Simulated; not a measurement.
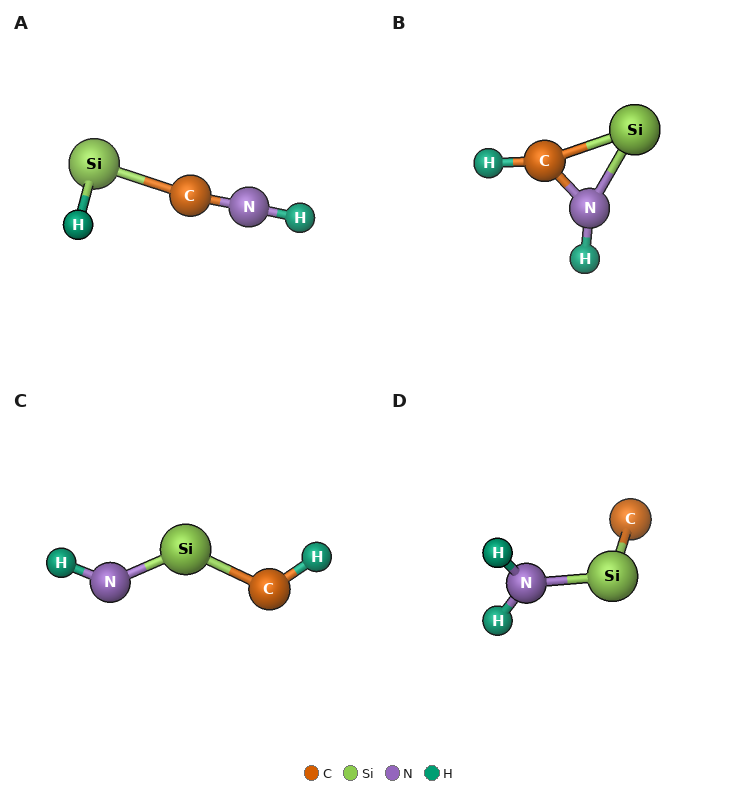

4 stationary structures of one formula. Charge +1, singlet. Geometries: PBE-D4/def2-SVP. Electronic energies: PBE-D4/def2-SVP, without zero-point energy. No frequency run is at hand to confirm each as a minimum.

Question: Which is lowest in energy, and by how much?

Answer: B is lowest (Cs); A lies 21.8 kcal/mol above it, C lies 110.7 kcal/mol above it (Cs), D lies 122.2 kcal/mol above it (Cs).

Timing: 4 timed runs behind this (inputs of 5 atoms) took 9.5 to 16 s of wall time each, on 2 threads of Arm Neoverse V2 or Intel Xeon Platinum 8488C. The hosts were shared, and the program was a development build.
